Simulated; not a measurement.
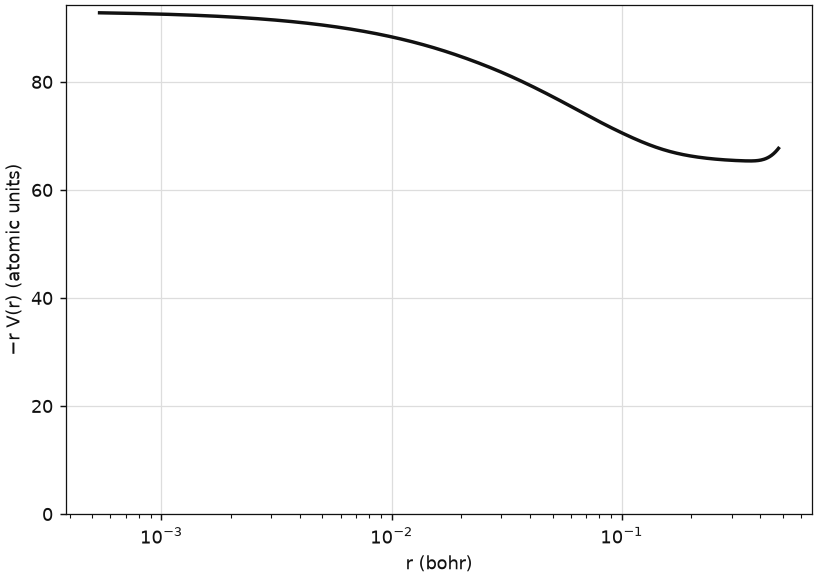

The Np⁶⁵⁺ ion in the configuration [Ar] 3d10. Method: scalar-relativistic Kohn-Sham, BLYP, spin-polarised, spherical densities, point nucleus; computed with the in-house radial solver.

The plot shows the screened charge −r V(r) of the Kohn-Sham potential.

**What does the plot show?**

Close to the nucleus it reaches 92.8, near the nuclear charge 93. It falls through 79, midway between the nuclear and the ionic charge, at r = 0.042 bohr, and stands at 67.70 at the end of the plot (r = 0.48 bohr); the net charge is +65. The exact potential would level off one unit above the net charge.

Cost: the run behind this took 0.15 s on one thread of Arm Neoverse V2. The host was shared with other jobs, which can slow a run.
